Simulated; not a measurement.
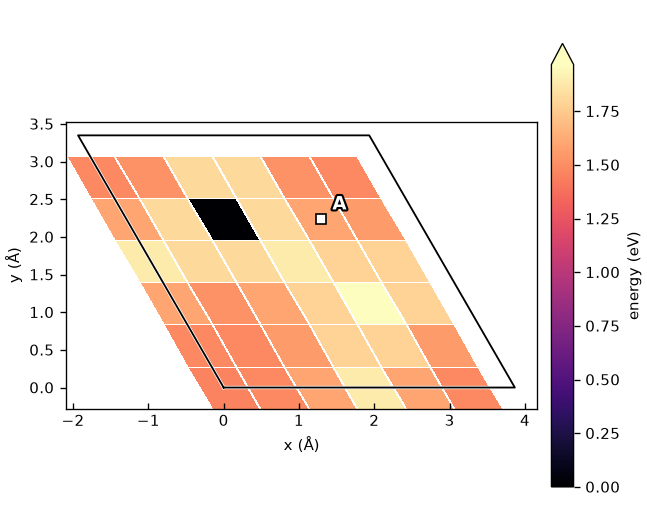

F on a two-dimensional sheet of HfTe₂ of the 1H type (3 atoms of substrate and one adsorbate in a 1 × 1 cell). 
- F is moved over the surface cell; relaxed at each place: the height of the adsorbate's atoms; substrate rigid; the origin of the map has the adsorbate above Te2.
- Places are given modulo a cell vector. The map is drawn in real space over the plane of the surface.
- The scan uses a 6 × 6 grid; 10 points were computed and 26 follow by symmetry.
- All energies are given in eV relative to the lowest grid point.
- At some places the adsorbate sinks to or below the level of the top layer. The magnetic moment jumps between some neighbouring points. With one adsorbate in each 1 × 1 cell, its nearest image is 3.9 Å away, so neighbouring adsorbates interact.
- These are results of DFT PBE+D3(BJ), scalar-relativistic, plane waves, PAW, not measurements. Settings: cutoff 420 eV, k-mesh 9×9×1, gaussian smearing 0.05 eV, spin-polarised.

Drawn: one coloured cell a grid point, the outline of one cell of the plane, one colour for all values above the top of the scale, the point A.

Is A at rest? If not, where is it pushed?

Answer. A, at (4/6, 4/6) of the cell vectors, is not a stationary point. The computed force is 0.4 eV/Å in the plane, pointing up in the picture (components 0.15 and 0.37 eV/Å).

PAW datasets: the set soft_1.

Time and hardware: the run behind this (4 atoms in its input) took 41 min of wall time on one thread of Intel Xeon Platinum 8488C (Sapphire Rapids). Command: `dft run input.yaml --threads 1 --pin off --max-ram 3072MiB --backend cpu --events-out ev --progress --plain --runs-dir out`. The host was shared, and the program was a development build.
